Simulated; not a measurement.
# F$_{2}$GeH$_{2}$S···HF: what the fields show

```yaml
atoms:
  - { symbol: Ge, position_ang: [-0.5747, -0.0178, -0.3928] }
  - { symbol: F, position_ang: [-0.1515, 0.9820, 2.2718] }
  - { symbol: F, position_ang: [0.6835, -1.0104, 0.2522] }
  - { symbol: H, position_ang: [-0.0994, 1.4112, -0.5949] }
  - { symbol: F, position_ang: [-0.8869, -0.7579, -1.9247] }
  - { symbol: S, position_ang: [-2.4344, -0.3071, 0.8130] }
  - { symbol: H, position_ang: [-2.7164, -1.4683, 0.1791] }
  - { symbol: H, position_ang: [-0.5498, 0.1893, 2.5336] }
```

Theory: RKS PBE0-D4/def2-SVP.

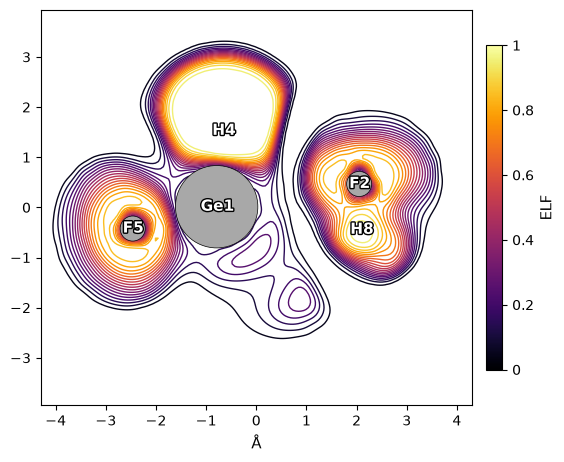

Figure 1. Electron localisation function on the plane of atoms H4, Ge1 and F5. Grey discs cover the atomic cores.

Read the bonding off the picture.

Answer. Atoms in the plane: Ge, F and H.
Ge1···F2 (2.88 Å): the ELF dips to about 0.05 between them.
Ge–F (1.73 Å): the ELF peaks at about 0.80 in the valence shell of F, 0.5 Å from its nucleus, and is about 0.25 at the midpoint.
F–H (0.92 Å): the ELF climbs to about 1 towards the hydrogen, as it does in any bond to H: an ordinary covalent bond to hydrogen.
Ge–H (1.52 Å): the ELF climbs to about 1 towards the hydrogen.
The ELF also peaks beside F5 and F2, away from the bonds: lone-pair regions.

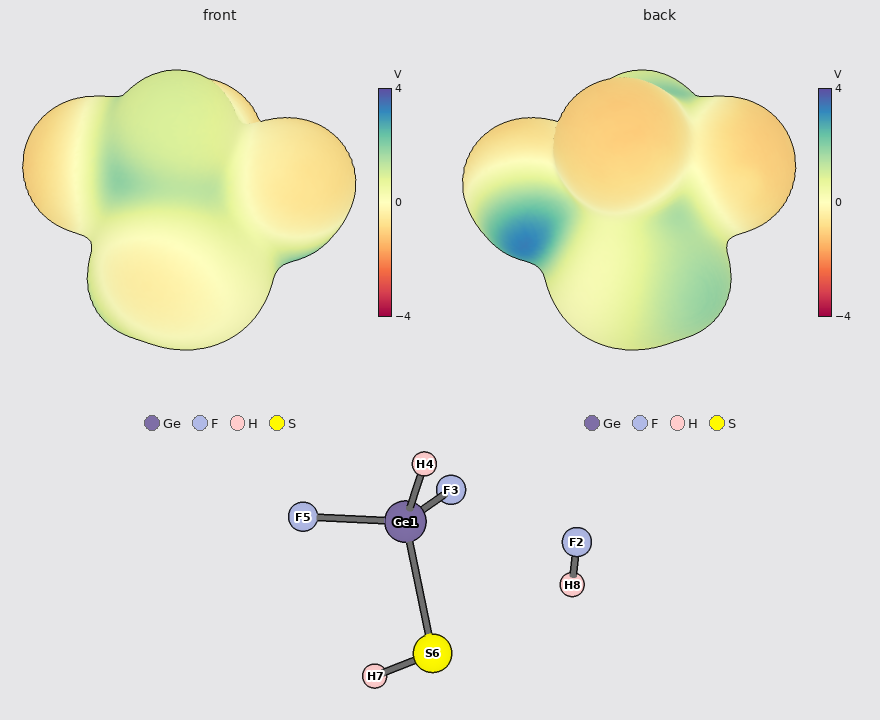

Figure 2. The molecular electrostatic potential painted on the density surface at 0.002 e/bohr³, seen from the front and from behind; the colour scale runs from red (negative) to blue (positive). The bare structure is drawn below in the same view.

Which sites attract a positive test charge, and which a negative one?

Answer. A positive charge is drawn to the negative regions and a negative charge to the positive ones. The most negative region (about −1.1 V) lies over F3 and F5, the most positive (about +3.1 V) over H8.

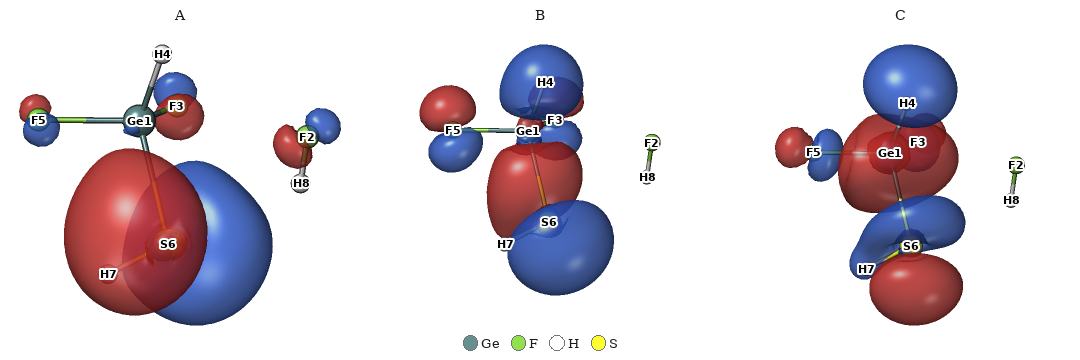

Figure 3. Three frontier orbitals at ±0.1 Å⁻³ᐟ² (red and blue are the two phases), in no order.

Which picture is the HOMO−1, the HOMO and the LUMO?

Answer. B is the HOMO−1 (−9.74 eV). By Hirshfeld shares it lies mainly on S6 (about 50 %), Ge1 (about 15 %), F5 (about 10 %), H4 (about 10 %) and F3 (about 10 %); largely a combination of lone pairs on S6, F5 and F3. A is the HOMO (−8.31 eV). Its weight (Hirshfeld) is mainly on S6 (about 85 %); largely a lone pair of S6. C is the LUMO (−0.44 eV). It lies mainly on Ge1 (about 35 %), S6 (about 35 %), H4 (about 15 %), F3 (about 10 %) and F5 (about 10 %).

What is the HOMO–LUMO gap?

Answer. 7.87 eV between the orbital energies.

Cost: the PBE0-D4/def2-SVP relaxation behind this (8 atoms in its input) needed 68 s of wall time on 2 threads of Arm Neoverse V2, with a peak memory of 0.26 GiB. Launch command: `dft run input.yaml --threads 2 --pin off --max-ram 3072MiB --backend cpu --events-out ev --progress --plain --runs-dir out`. The host was shared, and the program was a development build.
